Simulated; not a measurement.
## [BPH4]− (SMILES [BH2-]P): methods side by side

[BPH4]− has 6 atoms, charge -1, and is taken as a doublet. As SMILES, `[BH2-]P`. The coordinates come from a GFN2-xTB relaxation.

```xyz
6

B     0.0583   -0.9045   -0.0634
P     0.5945    0.8594   -0.0697
H    -1.0748   -1.2266    0.1373
H     0.8875   -1.7334   -0.2663
H    -0.4220    1.5536   -0.8165
H    -0.0435    1.4515    1.0785
```

Each level gives the vertical detachment energy (to the singlet neutral) (eV). The values are calculated.

```csv
level,kind,program,value (eV),less FCI/STO-3G,CPU time (all runs)
UHF/STO-3G,Hartree–Fock,unnamed code,-4.41,+0.18,0.3 s
UBLYP/STO-3G,GGA,unnamed code,-3.63,+0.96,3 s
U-r2SCAN/STO-3G,meta-GGA,unnamed code,-3.33,+1.26,7.2 s
UB3LYP/STO-3G,global hybrid,unnamed code,-3.50,+1.09,3.3 s
U-wB97X/STO-3G,range-separated hybrid,unnamed code,-3.63,+0.96,15 s
UHSE06/STO-3G,range-separated hybrid,unnamed code,-3.50,+1.09,4.9 s
UCCSD(T)/STO-3G,coupled cluster or CI,unnamed code,-4.59,0.00,0.49 s
UCCSDTQ/STO-3G,coupled cluster or CI,unnamed code,-4.59,0.00,49 s
FCI/STO-3G,exact in the basis,unnamed code,-4.59,0.00,9.1 s
```

FCI/STO-3G is exact within its basis and frozen core, so for wave-function methods in that basis the difference is their error; functionals converge differently with the basis, so for them it is only a difference. Sets without diffuse functions describe the anion poorly. The values span -4.59 to -3.33 eV. All rows use very small basis sets, so even the best lies far from the true value. Times are those of the runs behind each value, whatever else they computed, on shared processors: orders of magnitude only.

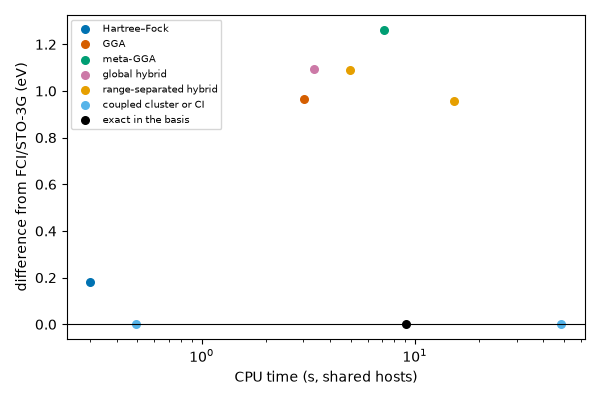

Difference from FCI/STO-3G against processor time, one point a level.

Hardware for the timed runs behind this: one thread of Intel Xeon Platinum 8259CL (Skylake/Cascade Lake). The hosts were shared, and the program was a development build.
